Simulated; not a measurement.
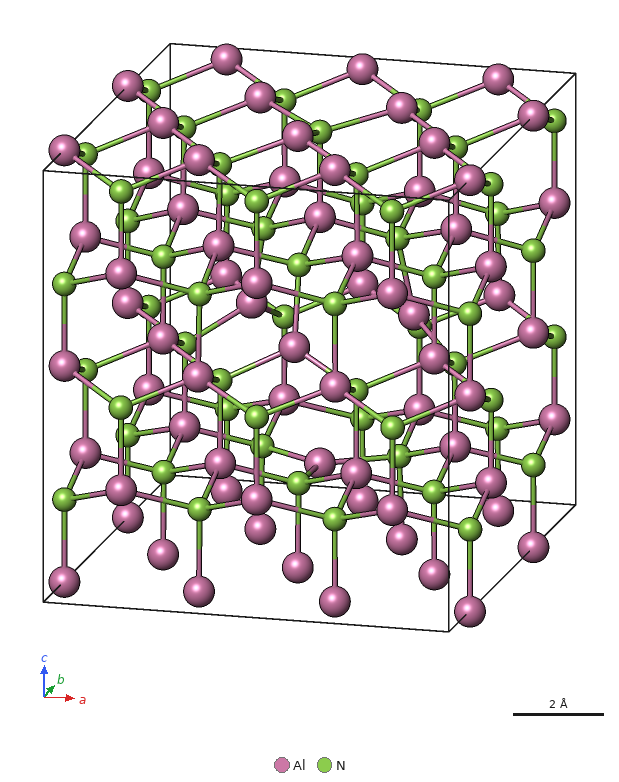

The input geometry (ball-and-stick view of the cell of the calculation, seen slightly off an axis). An atom can appear more than once, as a periodic image.

## Run report: Al48N47 (charge +3), single-point calculation (part 1 of 2)

- system: Al48N47 (defect cell, 95 atoms in the cell, total charge +3)
- method: DFT, HSE06, PAW, plane waves (unnamed code)

### What the program printed
```
Pseudopotentials: kind: paw
Functional definition: HSE06
  parameter a = 0.25
  parameter omega = 0.11/bohr
  exchange = pbe_x - a*pbe_x_sr(omega) + a*exact_x_sr(omega)
  correlation = pbe_c
Crystal: 95 atoms, lattice volume = 1004.303 Å³
Basis set: ecut = 420 eV, 19611 PW (Γ), exchange–correlation on 128×150×144 points (8 copies of the dense FFT grid, shifted against one another)
Bands: 283, of which v1, the nominal top of the filled ones, is band 188 counted from 1 (187 counted from 0)
Symmetry: 1 space group operations
k-points: 1
Non-local potential: Al, projectors of the file, l = 0: 2, l = 1: 2, l = 2: 1
Non-local potential: N, projectors of the file, l = 0: 2, l = 1: 2, l = 2: 1
PAW form: soft (Blöchl's): semilocal exchange-correlation on the pseudo side does not see the compensation charge
PAW frozen core: Al, regenerated for the run's functional, and the local potential with it (the file was generated under x = pbe(κ = 0.804, μ = 0.2195149727645171), c = pbe(β = 0.06672455060314922))
PAW frozen core: N, regenerated for the run's functional, and the local potential with it (the file was generated under x = pbe(κ = 0.804, μ = 0.2195149727645171), c = pbe(β = 0.06672455060314922))
PAW one-centre angular grid: Al, 110 points (default); XC on 64 Gauss nodes
PAW one-centre angular grid: N, 110 points (default); XC on 64 Gauss nodes
Initial density: superposition of atomic densities (neutral atoms scaled as one to the charged cell's electrons: chi_scale 0, normalization atom), corrected by the library's trained network
Initial wavefunctions: pseudopotential atomic-orbital guess
Functional: x = pbe(κ = 0.804, μ = 0.2195149727645171), c = pbe(β = 0.06672455060314922), warm-up for x = pbe(κ = 0.804, μ = 0.2195149727645171) + 0.25 (exact − pbe) at short range (hse, ω = 0.20786987370883472 Å⁻¹), c = pbe(β = 0.06672455060314922); HSE06 as pw.x's `hse` composes it (authors' and Libxc's form: `xc: wpbeh`)
SCF iter   1: F=—  HF=-44001.127610 eV  |F-HF|=—  |Δ(HF+E_count)|=         —  Δρ=1.22e-2  dr2=3.27e0  ethr=1.77e-3  ⟨swp⟩=13.0  Hψ=1677  notcnv=0
preconditioner: auto → none  [insulator: Δε(μ)=2.966 eV  Ē_g=13.082 eV  σ=0.010 eV  W_gap=1.00  n_scr=206 (ndim 8)  ℏωp=22.7 eV  f_vac=0.000  D(μ)=0.00/eV (n_scr^D=0)]
iter 2 solved again at ethr=6.00e-5 eV; its pass at ethr=8.69e-4 eV (dr2=2.26e-1 eV) is discarded
SCF iter   2: F=—  HF=-44000.286606 eV  |F-HF|=—  |Δ(HF+E_count)|=   8.41e-1  Δρ=3.71e-3  dr2=2.23e-1  ethr=6.00e-5  ⟨swp⟩=9.0  Hψ=1517  notcnv=0  defer=16
SCF iter   3: F=—  HF=-44000.242426 eV  |F-HF|=—  |Δ(HF+E_count)|=   4.42e-2  Δρ=1.24e-3  dr2=4.02e-2  ethr=5.92e-5  ⟨swp⟩=8.0  Hψ=832  notcnv=0  defer=2
SCF iter   4: F=—  HF=-44000.237832 eV  |F-HF|=—  |Δ(HF+E_count)|=   4.59e-3  Δρ=6.07e-4  dr2=4.06e-3  ethr=1.07e-5  ⟨swp⟩=10.0  Hψ=859  notcnv=0  defer=9
SCF iter   5: F=-44000.238346 eV  HF=-44000.238359 eV  |F-HF|=1.27e-5  |Δ(HF+E_count)|=   5.27e-4  Δρ=1.09e-4  dr2=1.08e-4  ethr=1.08e-6  ⟨swp⟩=15.0  Hψ=953  notcnv=0  defer=10
SCF 1 stopped early in 5 iterations: F = -44000.238346 eV  dr2 = 1.08e-4
  greatest PAW one-centre occupation: 0.791 electrons in one spin orbital (limit 2), on the N atom at site 91 (counted from 0), in its partial waves of l = 0
Initial density: handed on by an earlier stage of this run
Initial wavefunctions: those handed on with the density
Functional: x = pbe(κ = 0.804, μ = 0.2195149727645171) + 0.25 (exact − pbe) at short range (hse, ω = 0.20786987370883472 Å⁻¹), c = pbe(β = 0.06672455060314922); HSE06 as pw.x's `hse` composes it (authors' and Libxc's form: `xc: wpbeh`)
Exchange kernel: α = 0.2500, screened, ω = 0.2079 Å⁻¹, Wigner–Seitz truncation, v(0) = 904.2111 eV·Å³, q-mesh 1×1×1, nearest image of the exchange supercell L = 9.34 Å, pair-density grid 45×54×48, without the augmentation charges, whose exchange is taken in its separable form (sized by the pseudopotential files, 64×75×72 at the most)
Frozen-core exchange: fock
SCF iter   1: F=—  HF=-44022.240432 eV  |F-HF|=—  |Δ(HF+E_count)|=         —  Δρ=6.22e-3  dr2=2.28e-1  ethr=2.87e-7  ⟨swp⟩=17.0  Hψ=1984  notcnv=0
preconditioner: auto → none  [insulator: Δε(μ)=3.004 eV  Ē_g=14.950 eV  σ=0.010 eV  W_gap=1.00  n_scr=206 (ndim 8)  ℏωp=22.7 eV  f_vac=0.001  D(μ)=0.00/eV (n_scr^D=0)]
SCF iter   2: F=—  HF=-44022.161063 eV  |F-HF|=—  |Δ(HF+E_count)|=   7.94e-2  Δρ=2.61e-3  dr2=5.02e-2  ethr=2.87e-7  ⟨swp⟩=6.0  Hψ=1223  notcnv=0
SCF iter   3: F=—  HF=-44022.276265 eV  |F-HF|=—  |Δ(HF+E_count)|=   1.15e-1  Δρ=9.72e-4  dr2=9.96e-3  ethr=2.87e-7  ⟨swp⟩=9.0  Hψ=1239  notcnv=0  defer=1
SCF iter   4: F=—  HF=-44022.274380 eV  |F-HF|=—  |Δ(HF+E_count)|=   1.89e-3  Δρ=3.78e-4  dr2=3.69e-3  ethr=2.87e-7  ⟨swp⟩=6.0  Hψ=1134  notcnv=0
SCF iter   5: F=—  HF=-44022.273534 eV  |F-HF|=—  |Δ(HF+E_count)|=   8.46e-4  Δρ=6.00e-5  dr2=1.55e-4  ethr=2.87e-7  ⟨swp⟩=5.0  Hψ=640  notcnv=0
SCF iter   6: F=-44022.274485 eV  HF=-44022.274505 eV  |F-HF|=2.05e-5  |Δ(HF+E_count)|=   9.72e-4  Δρ=8.39e-5  dr2=4.65e-5  ethr=1.68e-8  ⟨swp⟩=8.0  Hψ=1017  notcnv=0
SCF 2 stopped early in 6 iterations: F = -44022.274485 eV  dr2 = 4.65e-5
  Residual-converged pass: ⟨swp⟩=3.0  Hψ=659  notcnv=0  max |occ|·‖R‖ = 2.9e-6 eV (tolerance 6.7e-6 eV)  dr2=4.66e-5  dr2_onsite=3.19e-6  max |Δocc| = 0.0e0
hybrid outer 1: dexx = +1.378e-1 eV, tail = 1.65e-4 eV
SCF iter   1: F=—  HF=-44022.274104 eV  |F-HF|=—  |Δ(HF+E_count)|=         —  Δρ=3.06e-5  dr2=9.81e-6  ethr=2.20e-7  ⟨swp⟩=18.0  Hψ=836  notcnv=0
preconditioner: auto → none  [insulator: Δε(μ)=2.883 eV  Ē_g=14.952 eV  σ=0.010 eV  W_gap=1.00  n_scr=206 (ndim 8)  ℏωp=22.7 eV  f_vac=0.002  D(μ)=0.00/eV (n_scr^D=0)]
SCF iter   2: F=—  HF=-44022.274103 eV  |F-HF|=—  |Δ(HF+E_count)|=   4.29e-7  Δρ=1.15e-5  dr2=8.23e-7  ethr=2.24e-9  ⟨swp⟩=4.0  Hψ=664  notcnv=0
SCF iter   3: F=—  HF=-44022.274105 eV  |F-HF|=—  |Δ(HF+E_count)|=   1.33e-6  Δρ=8.30e-6  dr2=7.62e-7  ethr=1.85e-10  ⟨swp⟩=8.0  Hψ=967  notcnv=0  defer=7
SCF iter   4: F=—  HF=-44022.274104 eV  |F-HF|=—  |Δ(HF+E_count)|=   1.28e-7  Δρ=2.55e-6  dr2=1.24e-7  ethr=1.85e-10  ⟨swp⟩=5.0  Hψ=589  notcnv=0
SCF iter   5: F=-44022.274104 eV  HF=-44022.274104 eV  |F-HF|=2.28e-9  |Δ(HF+E_count)|=   2.38e-8  Δρ=9.96e-7  dr2=8.00e-9  ethr=2.93e-11  ⟨swp⟩=5.0  Hψ=587  notcnv=0  defer=1
SCF 3 converged in 5 iterations: F = -44022.274104 eV  dr2 = 8.00e-9
  Residual-converged pass: ⟨swp⟩=3.0  Hψ=474  notcnv=0  max |occ|·‖R‖ = 2.8e-6 eV (tolerance 3.1e-6 eV)  dr2=7.93e-9  dr2_onsite=2.84e-10  max |Δocc| = 0.0e0
```

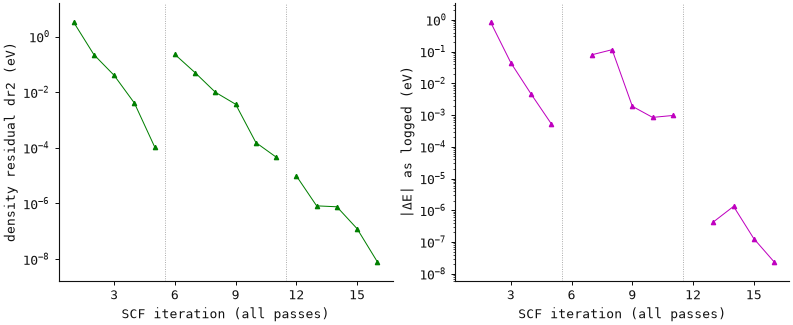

Convergence of the self-consistent field: density residual dr2 and size of the energy change against the SCF iteration. The run starts with a semilocal functional; after that each stretch between dotted lines is one SCF of the hybrid functional between two exact rebuilds of the exchange operator by the outer loop. Early passes are stopped at a loose threshold. The passes take 5, 6 and 5 iterations.

```
hybrid outer 2: dexx = +1.264e-6 eV, tail = 2.14e-8 eV, Δε = 1.37e-3 eV (about 2.30e-5 eV left of the loop's levels), ΔF = 3.69e-3 eV/Å (tail 3.00e-4)
NSCF: frozen V_eff on 1 k-points
hybrid SCF converged: 2 outer / 11 inner (+5 warm-up), last move |dexx| = 1.26e-6 eV, tail = 2.14e-8 eV
Stability not checked: this state was not tested for a lower state beside it, because the functional holds exact exchange (a hybrid, or Hartree-Fock), whose exchange loop this test does not read (fock_operator; see scf.lower_state_search)
Free energy (F): -44022.274104 eV
Harris-Foulkes:  -44022.274104 eV  (|F-HF|=2.28e-9)
Internal energy: -44022.274104 eV  (E = F + TS)
E sigma→0 (E₀):  -44022.274104 eV
Fermi energy:    7.444168 eV
--- Per-component energies (eV) ---
  E_band       = 144.965805
  E_kinetic    = 7505.655789
  E_local      = -11031.780442  (includes V_loc(G=0)·N_el)
  E_nonlocal   = 2554.148869
  E_hartree    = 3912.014962
  E_xc         = -3892.966098
  E_vxc        = -4081.902566  (∫ρ·V_xc dr)
  E_exx        = -840.989457  (= α·E_x^exact, valence–valence)
  E_paw        = -28521.775588  (= ΣΔE_a)
  E_vpaw       = -943.211749  (= ΣTr[D̂ρ^β])
  E_aug_tail   = 0.004507  (compensation charges beyond the density's cutoff)
  E_ewald      = -13703.393007
  E_core_change = -3.193601  (= ΣΔE_core)
  E_smearing   = -0.000000  (= −TS)
  E_closure    = -0.000040  (closes the sum)
  E_deformation_potential = 51.111555  (in the stress; not in F)
  Σ components = -44022.274104   (vs F -44022.274104, Δ=0.00e0)
--- Forces (eV/Å), atoms counted from 1 ---
  atom   1  Al    -0.00802793     0.00463177     0.01002895
  atom   2  Al    -0.00858136     0.00403593     0.01424720
  atom   3  Al    -0.00172530    -0.00873555     0.00631391
  atom   4  Al     0.00044097    -0.00484128     0.01956279
  atom   5  Al    -0.00004851    -0.00488572    -0.00019964
  atom   6  Al    -0.00030719    -0.00532958     0.01691444
  atom   7  Al    -0.02663298    -0.02713931    -0.02025532
  atom   8  Al    -0.02137011    -0.02327303     0.04151834
  atom   9  Al    -0.02883442    -0.01514450    -0.02464326
  atom  10  Al    -0.02238323    -0.01315213     0.04267718
  atom  11  Al     0.00212332     0.00664882    -0.00709534
  atom  12  Al     0.00041701     0.00807055     0.01999926
  atom  13  Al     0.00864539     0.00486456     0.00983367
  atom  14  Al     0.00947155     0.00400762     0.01576810
  atom  15  Al     0.02769739    -0.02670895    -0.02219317
  atom  16  Al     0.02212369    -0.02086234     0.04165213
  atom  17  Al     0.00253152     0.00416500    -0.17675069
  atom  18  Al     0.00231267     0.00315223     0.00895254
  atom  19  Al    -0.00771454     0.03359214    -0.02536557
  atom  20  Al    -0.00826673     0.02576803     0.04135959
  atom  21  Al     0.02868599    -0.01738153    -0.02289132
  atom  22  Al     0.02189038    -0.01316767     0.04264067
  atom  23  Al     0.00573039     0.03273299    -0.02273661
  atom  24  Al     0.01003719     0.02411974     0.04156525
  atom  25  Al    -0.00215321    -0.00838300    -0.01288096
  atom  26  Al    -0.00145036     0.00558382     0.00684377
  atom  27  Al    -0.03621139    -0.03001590    -0.00662437
  atom  28  Al    -0.00994399     0.00886677     0.00173555
  atom  29  Al    -0.02284109    -0.01951763    -0.00328230
  atom  30  Al    -0.01020036    -0.00446140     0.00404866
  atom  31  Al    -0.00342117     0.00110069    -0.00126103
  atom  32  Al    -0.00175283    -0.01907919    -0.00147143
  atom  33  Al     0.03489734    -0.03311481    -0.00661307
  atom  34  Al     0.00900394     0.00819650     0.00205035
  atom  35  Al    -0.00222069    -0.24600601     0.06682669
  atom  36  Al    -0.00116953    -0.03035330     0.01463723
  atom  37  Al    -0.21893118     0.12240506     0.07337384
  atom  38  Al    -0.02477088     0.00725478     0.01352648
  atom  39  Al    -0.02194703     0.05329311    -0.00329496
  atom  40  Al     0.00844286     0.00456341     0.00356018
  atom  41  Al     0.02242333    -0.01702516    -0.00435427
  atom  42  Al     0.01009655    -0.00561685     0.00647179
  atom  43  Al     0.21596270     0.12669916     0.07256111
  atom  44  Al     0.02172807     0.00780048     0.01382557
  atom  45  Al     0.00118963     0.02929497    -0.00340583
  atom  46  Al    -0.00113015     0.00938698     0.00517936
  atom  47  Al     0.01591497     0.05223549    -0.00429299
  atom  48  Al    -0.01045112     0.00645603     0.00165322
  atom  49  N      0.00088562    -0.00113340    -0.00893477
  atom  50  N      0.00019672     0.00668629     0.00091059
  atom  51  N      0.00358016     0.00408763    -0.00342743
  atom  52  N      0.00639366     0.02189262    -0.01732866
  atom  53  N      0.01260407     0.01578307    -0.00503987
  atom  54  N      0.01664824     0.01470872    -0.00814843
  atom  55  N      0.00151390    -0.00036570    -0.00027966
  atom  56  N      0.00144949    -0.01735142    -0.03163996
  atom  57  N     -0.00354241     0.00432527    -0.00285544
  atom  58  N     -0.00484871     0.02316907    -0.01581606
  atom  59  N      0.00250592     0.11372868    -0.02377986
  atom  60  N      0.00084809     0.00684561    -0.14508284
  atom  61  N      0.09325395    -0.05717812    -0.01977805
  atom  62  N      0.00279326    -0.00555811    -0.15065001
  atom  63  N      0.00058691    -0.00499778    -0.00424933
  atom  64  N      0.01353007    -0.01392481    -0.01857336
  atom  65  N     -0.01379684     0.01491296    -0.00597246
  atom  66  N     -0.01703449     0.01160752    -0.00720703
  atom  67  N     -0.09345837    -0.05754458    -0.01774422
  atom  68  N     -0.00501740    -0.00361551    -0.15247016
  atom  69  N     -0.00015015    -0.01522795    -0.00390864
  atom  70  N      0.00023127    -0.01573408    -0.01152237
  atom  71  N     -0.00156303    -0.00571392    -0.00328048
  atom  72  N     -0.01321831    -0.01429695    -0.01926351
  atom  73  N      0.02479284    -0.01868002     0.03605442
  atom  74  N      0.00246680    -0.00530816    -0.00339785
  atom  75  N      0.00280775     0.01134453     0.02068951
  atom  76  N     -0.00032635    -0.00447177    -0.00350696
  atom  77  N      0.00053119     0.00439959     0.02120222
  atom  78  N      0.00111391    -0.00478340    -0.01049782
  atom  79  N      0.12984167     0.05509939     0.06885190
  atom  80  N      0.03809330     0.01355252    -0.02417221
  atom  81  N      0.09563338     0.10138973     0.07645598
  atom  82  N      0.03180411     0.02963284    -0.02223311
  atom  83  N      0.00113116    -0.02135408     0.02361673
  atom  84  N      0.00011787     0.00328908    -0.01314041
  atom  85  N     -0.02212832    -0.01699585     0.03707030
  atom  86  N     -0.00203592    -0.00493014    -0.00353972
  atom  87  N     -0.12977347     0.05745169     0.06986203
  atom  88  N     -0.03676162     0.01274655    -0.02147381
  atom  89  N     -0.00181605     0.00443531    -0.00688092
  atom  90  N     -0.00895361    -0.14659886     0.07061371
  atom  91  N     -0.00464329    -0.04121540    -0.02497976
  atom  92  N     -0.09258200     0.09550856     0.07085748
  atom  93  N     -0.02906483     0.03122830    -0.01995947
  atom  94  N      0.01108941    -0.14494358     0.06925924
  atom  95  N      0.00498639    -0.04067153    -0.02463586
  max |Σ_I F_I| component: 2.11e-4 eV/Å
--- Charged-cell corrections in eV (Makov–Payne, q = +3.000 e, ε = 8.500) ---
  F (periodic)     = -44022.274104  (uncorrected; the corrections below are reported, never added to it)
  E_corr1          = +2.148417  (monopole, q²α_M/2εL)
  F Makov-Payne    = -44020.125687  (F + E_corr1; no measured alignment; for a localised charge, not one spread in a band: unchecked)
--- Band table (eV) ---
```

The HSE06 single point behind this (95 atoms in its input) took 42 s of wall time on one NVIDIA H100 GPU, with 4 threads of AMD EPYC 7R13. Launch command: `dft run in.yaml --threads 4 --pin off --max-ram 61750MiB --runs-dir r --events-out ev --progress --plain --backend cuda --devices 0, --max-vram 37GiB`. The host was shared with other jobs. The unnamed code was a development build.
